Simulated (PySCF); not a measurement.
# NH₃: NMR shieldings

What do calculations give for the NMR shieldings of NH₃ (`N`)?

Programs: PySCF 2.14.0, with routines of our own; each step states its level. All values are computed. Atoms count from 0.

## Step 1: The starting structure

4 atoms, charge 0, multiplicity 1; geometry from: GFN2-xTB.

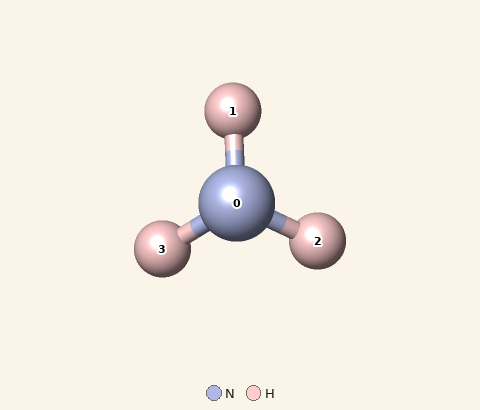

The starting geometry (nitrogen light blue, hydrogen pink).

## Step 2: NMR shieldings: PBE0/pcJ-1, spin–orbit

What the job is given:

```
{"job": {"xc": "PBE0", "basis": {"default": "pcJ-1"}, "rel": "so", "kind": "hnmr"}, "charge": 0, "multiplicity": 1}
N      0.005567     0.002694     0.269341
H      0.924501    -0.196064    -0.106804
H     -0.630350    -0.700539    -0.086466
H     -0.289484     0.898682    -0.098925
```

Level: PBE0/pcJ-1 GIAO NMR shielding, X2C with spin-orbit coupling, screened-nuclear two-electron part, Gaussian nuclei, gas phase.

The run is started by

```sh
$ OMP_NUM_THREADS=1 python heavy_run.py task.json out
```

One launch serves the whole session: the jobs run in the order shown.

Output:

```text
spin-free SCF
coarse grid: 2928 points
cycle   1  E = -56.4871871989  dE = -9.201e-02  |g| = 3.792e-01  |ddm| = 1.176e+00
cycle   2  E = -56.4728454012  dE =  1.434e-02  |g| = 4.714e-01  |ddm| = 4.781e-01
cycle   3  E = -56.5177341496  dE = -4.489e-02  |g| = 1.866e-02  |ddm| = 2.567e-01
cycle   4  E = -56.5177892386  dE = -5.509e-05  |g| = 3.103e-03  |ddm| = 1.241e-02
cycle   5  E = -56.5177908820  dE = -1.643e-06  |g| = 1.565e-04  |ddm| = 1.739e-03
final grid: 27112 points
cycle   6  E = -56.5201558724  dE = -1.189e-05  |g| = 5.672e-03  |ddm| = 6.963e-03
cycle   7  E = -56.5201519267  dE =  3.946e-06  |g| = 7.357e-03  |ddm| = 6.661e-03
cycle   8  E = -56.5201623526  dE = -1.043e-05  |g| = 9.538e-05  |ddm| = 3.668e-03
cycle   9  E = -56.5201623544  dE = -1.863e-09  |g| = 1.503e-05  |ddm| = 6.049e-05
converged SCF energy = -56.5201623544
two-component SCF
cycle   1  E = -56.5201620484  dE = -5.652e+01  |FDS-SDF| = 4.031e-03
cycle   2  E = -56.5201630054  dE = -9.570e-07  |FDS-SDF| = 2.444e-04
cycle   3  E = -56.5201630353  dE = -2.997e-08  |FDS-SDF| = 4.424e-05
converged, E = -56.5201630353

Field gradients (au) and densities at the nuclei (bohr^-3)
atom        Vxx        Vyy        Vzz        centre      nuclear mean
  0 N      0.5195     0.5199    -1.0394        204.345        204.340
  1 H     -0.1675    -0.2317     0.3992          0.479          0.479
  2 H     -0.1675    -0.2316     0.3991          0.479          0.479
  3 H     -0.1675    -0.2316     0.3991          0.479          0.479

Core orbital energies (eV)
atom   shell        mean    spread

Shielding tensors (ppm)
atom      isotropic    diamagn.    paramagn.     s11        s22        s33       span
  0 N       270.86      315.47      -44.61     231.37     290.60     290.62      59.25
  1 H        31.91       30.65        1.26      26.06      26.82      42.83      16.78
  2 H        31.90       30.65        1.26      26.06      26.82      42.83      16.77
  3 H        31.90       30.64        1.26      26.06      26.82      42.83      16.77
```

Run time: 2.2 s. Hardware: 1 thread of Arm Neoverse V1, shared host; peak memory 0.31 GiB.

Key values:

```tsv
quantity	value
energy from spin-orbit coupling	0.0000 Eh
```

Orbitals, density, ELF and potential are computed afterwards from the orbital file.

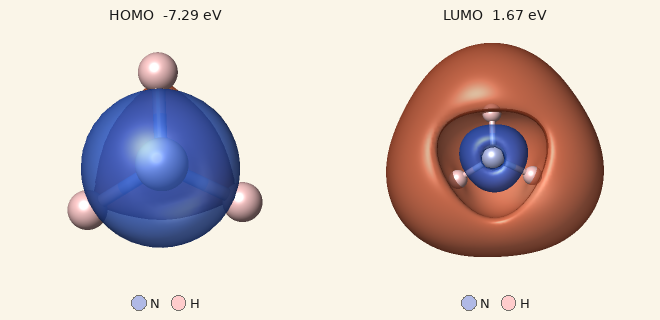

PBE0/pcJ-1 orbitals near the gap, drawn at the value that encloses 70 % of each; the two colours are the two signs.

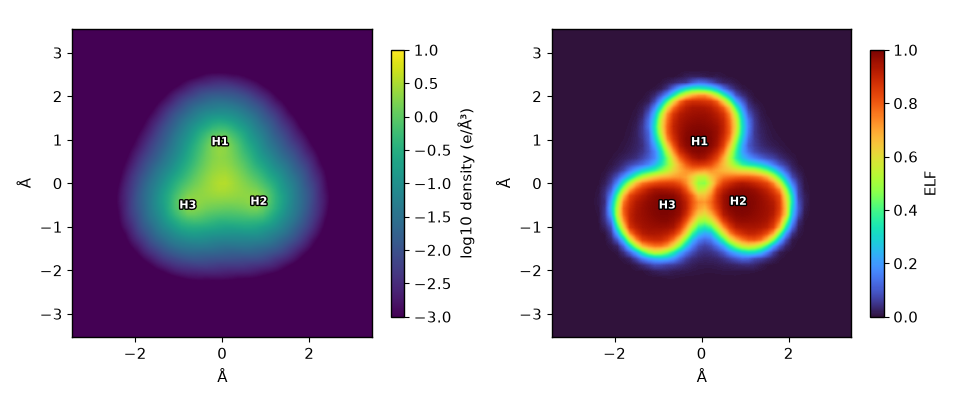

Density (left) and ELF (right) in a plane through or near 3 of the atoms.

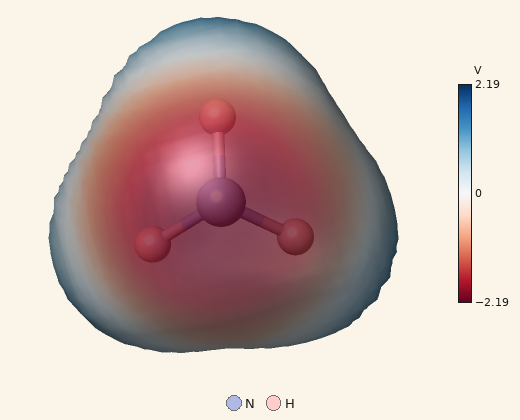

The potential that a unit positive charge feels on the 0.002 e/bohr³ surface, from -2.19 V near N0 to 1.40 V near H3.

## Step 3: NMR shieldings: PBE0/pcJ-1, spin–orbit

What the job is given:

```
{"job": {"xc": "PBE0", "basis": {"default": "pcJ-1"}, "rel": "so", "snso": false, "kind": "hnmr"}, "charge": 0, "multiplicity": 1}
N      0.005567     0.002694     0.269341
H      0.924501    -0.196064    -0.106804
H     -0.630350    -0.700539    -0.086466
H     -0.289484     0.898682    -0.098925
```

Method: PBE0/pcJ-1 GIAO NMR shielding, X2C with spin-orbit coupling, one-electron part alone, Gaussian nuclei, gas phase.

Output:

```text
spin-free SCF
coarse grid: 2928 points
cycle   1  E = -56.4871871989  dE = -9.201e-02  |g| = 3.792e-01  |ddm| = 1.176e+00
cycle   2  E = -56.4728454012  dE =  1.434e-02  |g| = 4.714e-01  |ddm| = 4.781e-01
cycle   3  E = -56.5177341496  dE = -4.489e-02  |g| = 1.866e-02  |ddm| = 2.567e-01
cycle   4  E = -56.5177892386  dE = -5.509e-05  |g| = 3.103e-03  |ddm| = 1.241e-02
cycle   5  E = -56.5177908820  dE = -1.643e-06  |g| = 1.565e-04  |ddm| = 1.739e-03
final grid: 27112 points
cycle   6  E = -56.5201558724  dE = -1.189e-05  |g| = 5.672e-03  |ddm| = 6.963e-03
cycle   7  E = -56.5201519267  dE =  3.946e-06  |g| = 7.357e-03  |ddm| = 6.661e-03
cycle   8  E = -56.5201623526  dE = -1.043e-05  |g| = 9.538e-05  |ddm| = 3.668e-03
cycle   9  E = -56.5201623544  dE = -1.863e-09  |g| = 1.503e-05  |ddm| = 6.049e-05
converged SCF energy = -56.5201623544
two-component SCF
cycle   1  E = -56.5201617862  dE = -5.652e+01  |FDS-SDF| = 5.607e-03
cycle   2  E = -56.5201636567  dE = -1.870e-06  |FDS-SDF| = 3.467e-04
cycle   3  E = -56.5201637193  dE = -6.261e-08  |FDS-SDF| = 6.414e-05
cycle   4  E = -56.5201637228  dE = -3.528e-09  |FDS-SDF| = 7.878e-06
converged, E = -56.5201637228

Field gradients (au) and densities at the nuclei (bohr^-3)
atom        Vxx        Vyy        Vzz        centre      nuclear mean
  0 N      0.5195     0.5199    -1.0394        204.345        204.340
  1 H     -0.1675    -0.2317     0.3992          0.479          0.479
  2 H     -0.1675    -0.2316     0.3991          0.479          0.479
  3 H     -0.1675    -0.2316     0.3991          0.479          0.479

Core orbital energies (eV)
atom   shell        mean    spread

Shielding tensors (ppm)
atom      isotropic    diamagn.    paramagn.     s11        s22        s33       span
  0 N       270.87      315.49      -44.62     231.45     290.57     290.59      59.15
  1 H        31.92       30.65        1.27      26.07      26.85      42.83      16.76
  2 H        31.92       30.65        1.27      26.07      26.85      42.83      16.76
  3 H        31.92       30.64        1.27      26.07      26.85      42.83      16.76
```

Run time: 1.7 s. Hardware: 1 thread of Arm Neoverse V1, shared host; peak memory 0.31 GiB.

From this job:

```tsv
quantity	value
energy from spin-orbit coupling	0.0000 Eh
```

## Step 4: NMR shieldings: PBE0/pcJ-1, spin-free

What the job is given:

```
{"job": {"xc": "PBE0", "basis": {"default": "pcJ-1"}, "rel": "sf", "kind": "hnmr"}, "charge": 0, "multiplicity": 1}
N      0.005567     0.002694     0.269341
H      0.924501    -0.196064    -0.106804
H     -0.630350    -0.700539    -0.086466
H     -0.289484     0.898682    -0.098925
```

Level: PBE0/pcJ-1 GIAO NMR shielding, spin-free X2C, Gaussian nuclei, gas phase.

Output:

```text
spin-free SCF
coarse grid: 2928 points
cycle   1  E = -56.4871871989  dE = -9.201e-02  |g| = 3.792e-01  |ddm| = 1.176e+00
cycle   2  E = -56.4728454012  dE =  1.434e-02  |g| = 4.714e-01  |ddm| = 4.781e-01
cycle   3  E = -56.5177341496  dE = -4.489e-02  |g| = 1.866e-02  |ddm| = 2.567e-01
cycle   4  E = -56.5177892386  dE = -5.509e-05  |g| = 3.103e-03  |ddm| = 1.241e-02
cycle   5  E = -56.5177908820  dE = -1.643e-06  |g| = 1.565e-04  |ddm| = 1.739e-03
final grid: 27112 points
cycle   6  E = -56.5201558724  dE = -1.189e-05  |g| = 5.672e-03  |ddm| = 6.963e-03
cycle   7  E = -56.5201519267  dE =  3.946e-06  |g| = 7.357e-03  |ddm| = 6.661e-03
cycle   8  E = -56.5201623526  dE = -1.043e-05  |g| = 9.538e-05  |ddm| = 3.668e-03
cycle   9  E = -56.5201623544  dE = -1.863e-09  |g| = 1.503e-05  |ddm| = 6.049e-05
converged SCF energy = -56.5201623544
check of the scalar solution
cycle   1  E = -56.5201623544  dE = -5.652e+01  |FDS-SDF| = 1.503e-05
cycle   2  E = -56.5201623545  dE = -5.298e-11  |FDS-SDF| = 6.220e-06
converged, E = -56.5201623545

Field gradients (au) and densities at the nuclei (bohr^-3)
atom        Vxx        Vyy        Vzz        centre      nuclear mean
  0 N      0.5195     0.5199    -1.0394        204.345        204.340
  1 H     -0.1675    -0.2317     0.3992          0.479          0.479
  2 H     -0.1675    -0.2316     0.3991          0.479          0.479
  3 H     -0.1675    -0.2316     0.3991          0.479          0.479

Core orbital energies (eV)
atom   shell        mean    spread

Shielding tensors (ppm)
atom      isotropic    diamagn.    paramagn.     s11        s22        s33       span
  0 N       268.89      316.91      -48.02     229.31     288.66     288.68      59.37
  1 H        31.88       30.65        1.23      26.03      26.78      42.84      16.81
  2 H        31.88       30.65        1.23      26.02      26.78      42.83      16.81
  3 H        31.88       30.65        1.23      26.03      26.78      42.83      16.81
```

Run time: 0.86 s. Hardware: 1 thread of Arm Neoverse V1, shared host; peak memory 0.31 GiB.

## Step 5: NMR shieldings: PBE0/pcJ-1, spin-free

What the job is given:

```
{"job": {"xc": "PBE0", "basis": {"default": "pcJ-1"}, "rel": "sf", "two": true, "kind": "hnmr"}, "charge": 0, "multiplicity": 1}
N      0.005567     0.002694     0.269341
H      0.924501    -0.196064    -0.106804
H     -0.630350    -0.700539    -0.086466
H     -0.289484     0.898682    -0.098925
```

Level: PBE0/pcJ-1 GIAO NMR shielding, X2C without spin-orbit coupling but with the spin-dependent field terms, Gaussian nuclei, gas phase.

Output:

```text
spin-free SCF
coarse grid: 2928 points
cycle   1  E = -56.4871871989  dE = -9.201e-02  |g| = 3.792e-01  |ddm| = 1.176e+00
cycle   2  E = -56.4728454012  dE =  1.434e-02  |g| = 4.714e-01  |ddm| = 4.781e-01
cycle   3  E = -56.5177341496  dE = -4.489e-02  |g| = 1.866e-02  |ddm| = 2.567e-01
cycle   4  E = -56.5177892386  dE = -5.509e-05  |g| = 3.103e-03  |ddm| = 1.241e-02
cycle   5  E = -56.5177908820  dE = -1.643e-06  |g| = 1.565e-04  |ddm| = 1.739e-03
final grid: 27112 points
cycle   6  E = -56.5201558724  dE = -1.189e-05  |g| = 5.672e-03  |ddm| = 6.963e-03
cycle   7  E = -56.5201519267  dE =  3.946e-06  |g| = 7.357e-03  |ddm| = 6.661e-03
cycle   8  E = -56.5201623526  dE = -1.043e-05  |g| = 9.538e-05  |ddm| = 3.668e-03
cycle   9  E = -56.5201623544  dE = -1.863e-09  |g| = 1.503e-05  |ddm| = 6.049e-05
converged SCF energy = -56.5201623544
two-component SCF
cycle   1  E = -56.5201623545  dE = -5.652e+01  |FDS-SDF| = 1.503e-05
cycle   2  E = -56.5201623545  dE = -5.318e-11  |FDS-SDF| = 6.220e-06
converged, E = -56.5201623545

Field gradients (au) and densities at the nuclei (bohr^-3)
atom        Vxx        Vyy        Vzz        centre      nuclear mean
  0 N      0.5195     0.5199    -1.0394        204.345        204.340
  1 H     -0.1675    -0.2317     0.3992          0.479          0.479
  2 H     -0.1675    -0.2316     0.3991          0.479          0.479
  3 H     -0.1675    -0.2316     0.3991          0.479          0.479

Core orbital energies (eV)
atom   shell        mean    spread

Shielding tensors (ppm)
atom      isotropic    diamagn.    paramagn.     s11        s22        s33       span
  0 N       270.89      315.47      -44.58     231.31     290.67     290.69      59.38
  1 H        31.88       30.65        1.23      26.03      26.78      42.83      16.81
  2 H        31.88       30.65        1.23      26.02      26.77      42.83      16.80
  3 H        31.88       30.65        1.23      26.02      26.78      42.83      16.81
```

It took 1.6 s on 1 thread of Arm Neoverse V1, shared host; peak memory 0.32 GiB.

## Step 6: NMR shieldings: PBE0/pcJ-1, non-relativistic

What the job is given:

```
{"job": {"xc": "PBE0", "basis": {"default": "pcJ-1"}, "rel": "nr", "kind": "hnmr"}, "charge": 0, "multiplicity": 1}
N      0.005567     0.002694     0.269341
H      0.924501    -0.196064    -0.106804
H     -0.630350    -0.700539    -0.086466
H     -0.289484     0.898682    -0.098925
```

Level: PBE0/pcJ-1 GIAO NMR shielding, non-relativistic, Gaussian nuclei, gas phase.

Output:

```text
non-relativistic SCF
coarse grid: 2928 points
cycle   1  E = -56.4583906368  dE = -9.219e-02  |g| = 3.757e-01  |ddm| = 1.176e+00
cycle   2  E = -56.4444360223  dE =  1.395e-02  |g| = 4.668e-01  |ddm| = 4.743e-01
cycle   3  E = -56.4884572102  dE = -4.402e-02  |g| = 1.866e-02  |ddm| = 2.540e-01
cycle   4  E = -56.4885119228  dE = -5.471e-05  |g| = 3.189e-03  |ddm| = 1.244e-02
cycle   5  E = -56.4885136655  dE = -1.743e-06  |g| = 1.591e-04  |ddm| = 1.784e-03
final grid: 27112 points
cycle   6  E = -56.4907981892  dE = -1.171e-05  |g| = 5.690e-03  |ddm| = 6.966e-03
cycle   7  E = -56.4907942319  dE =  3.957e-06  |g| = 7.374e-03  |ddm| = 6.676e-03
cycle   8  E = -56.4908047064  dE = -1.047e-05  |g| = 9.439e-05  |ddm| = 3.676e-03
cycle   9  E = -56.4908047082  dE = -1.828e-09  |g| = 1.502e-05  |ddm| = 6.013e-05
converged SCF energy = -56.4908047082
check of the scalar solution
cycle   1  E = -56.4908047082  dE = -5.649e+01  |FDS-SDF| = 1.502e-05
cycle   2  E = -56.4908047083  dE = -5.264e-11  |FDS-SDF| = 6.230e-06
converged, E = -56.4908047083

Field gradients (au) and densities at the nuclei (bohr^-3)
atom        Vxx        Vyy        Vzz        centre      nuclear mean
  0 N      0.5195     0.5199    -1.0394        203.060        203.054
  1 H     -0.1677    -0.2318     0.3995          0.479          0.479
  2 H     -0.1676    -0.2317     0.3994          0.479          0.479
  3 H     -0.1677    -0.2318     0.3994          0.479          0.479

Core orbital energies (eV)
atom   shell        mean    spread

Shielding tensors (ppm)
atom      isotropic    diamagn.    paramagn.     s11        s22        s33       span
  0 N       268.86      316.87      -48.01     229.27     288.64     288.67      59.39
  1 H        31.89       30.66        1.23      26.03      26.78      42.85      16.82
  2 H        31.88       30.66        1.22      26.03      26.78      42.84      16.81
  3 H        31.88       30.66        1.23      26.03      26.78      42.84      16.82
```

Wall time 0.79 s (1 thread of Arm Neoverse V1, shared host); peak memory 0.32 GiB.

## Step 7: NMR shieldings: GIAO PBE0/pcJ-1, non-relativistic

What the job is given:

```
{"job": {"xc": "PBE0", "basis": {"default": "pcJ-1"}, "rel": "ecp", "pop": false, "kind": "hnmr"}, "charge": 0, "multiplicity": 1}
N      0.005567     0.002694     0.269341
H      0.924501    -0.196064    -0.106804
H     -0.630350    -0.700539    -0.086466
H     -0.289484     0.898682    -0.098925
```

Level: GIAO PBE0/pcJ-1 NMR shielding, scalar-relativistic core potentials on the heavy atoms, no spin-orbit coupling, gas phase.

Output:

```text
coarse grid: 2928 points
cycle   1  E = -56.4583977080  dE = -9.219e-02  |g| = 3.757e-01  |ddm| = 1.176e+00
cycle   2  E = -56.4444430736  dE =  1.395e-02  |g| = 4.668e-01  |ddm| = 4.743e-01
cycle   3  E = -56.4884643081  dE = -4.402e-02  |g| = 1.866e-02  |ddm| = 2.540e-01
cycle   4  E = -56.4885190206  dE = -5.471e-05  |g| = 3.189e-03  |ddm| = 1.244e-02
cycle   5  E = -56.4885207633  dE = -1.743e-06  |g| = 1.591e-04  |ddm| = 1.784e-03
final grid: 27112 points
cycle   6  E = -56.4908052945  dE = -1.171e-05  |g| = 5.690e-03  |ddm| = 6.966e-03
cycle   7  E = -56.4908013372  dE =  3.957e-06  |g| = 7.374e-03  |ddm| = 6.676e-03
cycle   8  E = -56.4908118117  dE = -1.047e-05  |g| = 9.439e-05  |ddm| = 3.676e-03
cycle   9  E = -56.4908118135  dE = -1.828e-09  |g| = 1.502e-05  |ddm| = 6.013e-05
cycle  10  E = -56.4908118136  dE = -5.774e-11  |g| = 2.974e-06  |ddm| = 1.948e-05
converged SCF energy = -56.4908118136

GIAO shielding tensors (ppm)
atom      isotropic    diamagn.    paramagn.     s11        s22        s33       span
  0 N      268.862     316.867     -48.005    229.274    288.646    288.667     59.393
  1 H       31.886      30.660       1.227     26.030     26.782     42.847     16.818
  2 H       31.883      30.660       1.223     26.028     26.779     42.842     16.815
  3 H       31.884      30.659       1.225     26.029     26.779     42.844     16.815
```

Wall time 0.68 s (1 thread of Arm Neoverse V1, shared host); peak memory 0.32 GiB.

No atom here is heavy enough for this basis to carry a core potential, so the run is all-electron and non-relativistic.

## Step 8: Shieldings side by side

```tsv
run	N0	H2	H3	H1	time
step 2, PBE0/pcJ-1, spin–orbit	270.9	31.9	31.9	31.9	2.2 s
step 3, PBE0/pcJ-1, spin–orbit (one-electron part alone)	270.9	31.9	31.9	31.9	1.7 s
step 4, PBE0/pcJ-1, spin-free	268.9	31.9	31.9	31.9	0.86 s
step 5, PBE0/pcJ-1, spin-free with spin-dependent field terms	270.9	31.9	31.9	31.9	1.6 s
step 6, PBE0/pcJ-1, non-relativistic	268.9	31.9	31.9	31.9	0.79 s
step 7, GIAO PBE0/pcJ-1, non-relativistic	268.9	31.9	31.9	31.9	0.68 s
```

## Step 9: Outcome

| quantity | value |
| --- | --- |
| energy from spin-orbit coupling (step 2, PBE0/pcJ-1, spin–orbit) | 0.0000 Eh |
| shieldings (step 2, PBE0/pcJ-1, spin–orbit) | N0 270.9, H1 31.9, H2 31.9, H3 31.9 ppm |
| surface potential, least and greatest | -2.19 V and 1.40 V |
| energy from spin-orbit coupling (step 3, PBE0/pcJ-1, spin–orbit (one-electron part alone)) | 0.0000 Eh |
| shieldings (step 3, PBE0/pcJ-1, spin–orbit (one-electron part alone)) | N0 270.9, H1 31.9, H2 31.9, H3 31.9 ppm |
| shieldings (step 4, PBE0/pcJ-1, spin-free) | N0 268.9, H1 31.9, H2 31.9, H3 31.9 ppm |
| shieldings (step 5, PBE0/pcJ-1, spin-free with spin-dependent field terms) | N0 270.9, H1 31.9, H2 31.9, H3 31.9 ppm |
| shieldings (step 6, PBE0/pcJ-1, non-relativistic) | N0 268.9, H1 31.9, H2 31.9, H3 31.9 ppm |
| shieldings (step 7, GIAO PBE0/pcJ-1, non-relativistic) | N0 268.9, H1 31.9, H2 31.9, H3 31.9 ppm |

In words: In step 2, N0 has the widest tensor, 59 ppm. N0 moves most between the runs, by 2 ppm; the labels say what changes from run to run.
